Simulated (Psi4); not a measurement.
# C2H8N2 (1,1-dimethylhydrazine) at B3LYP/6-31G(d) (spherical functions)

What is the energy change on altering one bond length of C2H8N2 (1,1-dimethylhydrazine) at B3LYP/6-31G* (spherical functions)? 

The calculation is run with Psi4 1.11.

**1. The system as given**

C2H8N2: 12 atoms, total charge 0, spin state singlet. As SMILES, `CN(C)N`. The coordinates come from a PBE0-D4/def2-TZVP relaxation. This is a higher conformer, about 14 kJ/mol above the lowest found by a separate search.

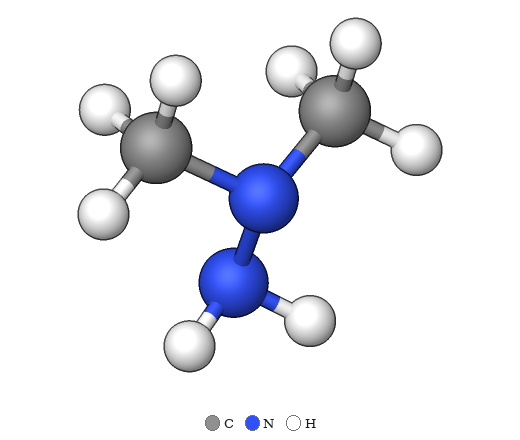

The structure, seen from a chosen angle (carbon grey, nitrogen blue, hydrogen white).

**2. A single-point energy at B3LYP/6-31G(d) (spherical functions)**

Contents of job.json:

```json
{
  "schema_name": "qcschema_input",
  "schema_version": 1,
  "molecule": {
    "schema_name": "qcschema_molecule",
    "schema_version": 2,
    "symbols": ["C", "N", "C", "N", "H", "H", "H", "H", "H", "H", "H", "H"],
    "geometry": [-1.03878245, 1.93899128, -1.11578879, 0.48072743, -0.28931707, -0.69284919, 1.7884368, -0.10986868, 1.69710634, -1.24999714, -2.40775675, -0.49644995, -2.00059636, 1.79567446, -2.93895876, -2.47652388, 2.21173546, 0.36717379, 0.19581342, 3.58927021, -1.17945366, 3.04351731, 1.525557, 1.65243322, 2.95014594, -1.79365245, 1.98802968, 0.47810071, 0.07163952, 3.30660498, -2.04400337, -2.57080232, -2.24015694, -0.12683842, -3.96145177, -0.34767181],
    "molecular_charge": 0,
    "molecular_multiplicity": 1,
    "fix_symmetry": "c1"
  },
  "driver": "energy",
  "model": {
    "method": "b3lyp",
    "basis": "6-31G*"
  },
  "keywords": {
    "puream": true,
    "e_convergence": 1e-09,
    "d_convergence": 1e-08,
    "scf_type": "pk",
    "dft_radial_points": 99,
    "dft_spherical_points": 590,
    "scf_properties": ["LOWDIN_CHARGES", "WIBERG_LOWDIN_INDICES", "DIPOLE"]
  }
}
```

On the command line:

```sh
$ psi4 --qcschema job.json -n 1 --memory 2200MB
```

stdout:

```text
[...]
  Running in c1 symmetry.
[...]
  Nuclear repulsion =  139.605878201951867
[...]
  Multiplicity = 1
[...]
  Nalpha       = 17
  Nbeta        = 17
[...]
    Number of basis functions: 72
[...]
   @RKS iter   1:  -190.14393711573629   -2.01210e-01   1.10867e-02 DIIS/ADIIS
[...]
   @RKS iter  11:  -190.47321062781722   -5.68434e-14   1.95102e-09 DIIS
[...]
    Orbital Energies [Eh]
    ---------------------
    Doubly Occupied:
       1A    -14.337364     2A    -14.327101     3A    -10.187393
       4A    -10.187322     5A     -0.966659     6A     -0.796859
       7A     -0.704231     8A     -0.601703     9A     -0.495488
      10A     -0.480542    11A     -0.450382    12A     -0.404561
      13A     -0.380849    14A     -0.372350    15A     -0.360829
      16A     -0.307489    17A     -0.184043
[...]
  @RKS Final Energy:  -190.47321062781722
   => Energetics <=
    Nuclear Repulsion Energy =            139.6058782019518674
    One-Electron Energy =                -532.9522478290781464
    Two-Electron Energy =                 225.2972225659392507
    DFT Exchange-Correlation Energy =     -22.4240635666302204
    Empirical Dispersion Energy =           0.0000000000000000
    VV10 Nonlocal Energy =                  0.0000000000000000
    Total Energy =                       -190.4732106278172239
[...]
 Multipole Moments:
 ------------------------------------------------------------------------------------
     Multipole            Electronic (a.u.)      Nuclear  (a.u.)        Total (a.u.)
 ------------------------------------------------------------------------------------
 L = 1.  Multiply by 2.5417464519 to convert [e a0] to [Debye]
 Dipole X            :          0.0160863            0.1268754            0.1429617
 Dipole Y            :         -1.4838773            1.4212493           -0.0626280
 Dipole Z            :         -1.0949231            0.9019218           -0.1930013
 Magnitude           :                                                    0.2482133
[...]
```

The result, in JSON:

```text
{
 "driver": "energy",
 "model": {
  "method": "b3lyp",
  "basis": "6-31G*"
 },
 "success": true,
 "return_result": -190.47321062781722,
 "properties": {
  "calcinfo_nbasis": 72,
  "calcinfo_nmo": 72,
  "calcinfo_nalpha": 17,
  "calcinfo_nbeta": 17,
  "calcinfo_natom": 12,
  "nuclear_repulsion_energy": 139.60587820195187,
  "return_energy": -190.47321062781722,
  "scf_one_electron_energy": -532.9522478290781,
  "scf_two_electron_energy": 225.29722256593925,
  "scf_xc_energy": -22.42406356663022,
  "scf_dipole_moment": [0.14296174996339284, -0.06262803654609339, -0.19300128529308969],
  "scf_total_energy": -190.47321062781722,
  "scf_iterations": 11
 }
}
```

Wall time 14 s (1 thread of AMD EPYC 9R45 (Zen 5), shared host); peak memory 1.6 GiB.

**3. The distorted shape**

Contents of c2h8n2.xyz:

```xyz
12
C2H8N2
C      0.061083     1.117081     0.567322
N      0.865173    -0.062089     0.791132
C      1.557183     0.032871     2.055842
N     -0.050687    -1.183119     0.895062
H     -1.058670     0.950230    -1.555230
H     -0.699737     1.261411     1.352072
H      0.714403     1.990371     0.533632
H      2.221343     0.898301     2.032202
H      2.171933    -0.858149     2.209792
H      0.863783     0.128921     2.907552
H     -0.470857    -1.269399    -0.027668
H      0.543663    -2.005299     0.973792
```

Contents of job.py:

```python
import psi4

psi4.set_memory('2200 MB')
psi4.set_num_threads(1)
psi4.set_output_file('run.log', False)

with open('c2h8n2.xyz') as f:
    atoms = ''.join(f.readlines()[2:])
m = psi4.geometry('0 1\n' + atoms + 'symmetry c1\nno_reorient\nno_com')

options = {'basis': '6-31G*', 'puream': True, 'e_convergence': 1e-09, 'd_convergence': 1e-08, 'scf_type': 'pk', 'dft_radial_points': 99, 'dft_spherical_points': 590}
psi4.set_options(options)

e, wfn = psi4.energy('b3lyp', return_wfn=True)
print('E =', round(e, 9))
```

On the command line:

```sh
$ python job.py
```

run.log:

```text
[...]
  Running in c1 symmetry.
[...]
  Nuclear repulsion =  136.414986634681895
[...]
  Multiplicity = 1
[...]
  Nalpha       = 17
  Nbeta        = 17
[...]
    Number of basis functions: 72
[...]
   @RKS iter   1:  -189.75960256724386   -7.37791e-02   1.25996e-02 ADIIS/DIIS
[...]
   @RKS iter  13:  -190.30681772404705   -9.18021e-12   5.89699e-09 DIIS
[...]
    Orbital Energies [Eh]
    ---------------------
    Doubly Occupied:
       1A    -14.376395     2A    -14.343882     3A    -10.248577
       4A    -10.215959     5A     -0.991001     6A     -0.817044
       7A     -0.712891     8A     -0.611890     9A     -0.512723
      10A     -0.500934    11A     -0.452134    12A     -0.425441
      13A     -0.401566    14A     -0.392921    15A     -0.332303
      16A     -0.247464    17A     -0.204985
[...]
  @RKS Final Energy:  -190.30681772404705
   => Energetics <=
    Nuclear Repulsion Energy =            136.4149866346818953
    One-Electron Energy =                -525.8661621701110107
    Two-Electron Energy =                 221.4010495323211956
    DFT Exchange-Correlation Energy =     -22.2566917209391448
    Empirical Dispersion Energy =           0.0000000000000000
    VV10 Nonlocal Energy =                  0.0000000000000000
    Total Energy =                       -190.3068177240470504
[...]
 Multipole Moments:
 ------------------------------------------------------------------------------------
     Multipole            Electronic (a.u.)      Nuclear  (a.u.)        Total (a.u.)
 ------------------------------------------------------------------------------------
 L = 1.  Multiply by 2.5417464519 to convert [e a0] to [Debye]
 Dipole X            :        -36.5396571           37.2216690            0.6820119
 Dipole Y            :          1.0708706           -1.3612774           -0.2904069
 Dipole Z            :        -67.2530962           67.9705877            0.7174915
 Magnitude           :                                                    1.0316349
[...]
```

On the terminal:

```text
E = -190.306817724
```

Run time: 15 s. Hardware: 1 thread of AMD EPYC 9R45 (Zen 5), shared host; peak memory 1.5 GiB.

**4. Results**

At B3LYP/6-31G* (spherical functions):

| quantity | value |
| --- | --- |
| first shape: total energy | -190.47321 Eh |
| first shape: dipole moment | 0.63 D |
| first shape: HOMO energy | -5.01 eV |
| first shape: LUMO energy | 2.11 eV |
| first shape: HOMO–LUMO gap | 7.12 eV |
| distorted shape: total energy | -190.30682 Eh |
| distorted shape: dipole moment | 2.62 D |
| distorted shape: HOMO energy | -5.58 eV |
| distorted shape: LUMO energy | -2.61 eV |
| distorted shape: HOMO–LUMO gap | 2.97 eV |
| energy change with the C1–H5 bond stretched from 1.093 to 2.406 Å | 4.528 eV |

In words: One bond (distorted shape) is far stretched, which a spin-restricted single reference describes badly; a broken-symmetry solution may lie lower. With the C1–H5 bond stretched from 1.093 to 2.406 Å the energy rises by 4.53 eV (104 kcal/mol). The first shape isn't relaxed at this level, so the change isn't measured from a minimum. A restricted reference can't describe the breaking bond well at this length.
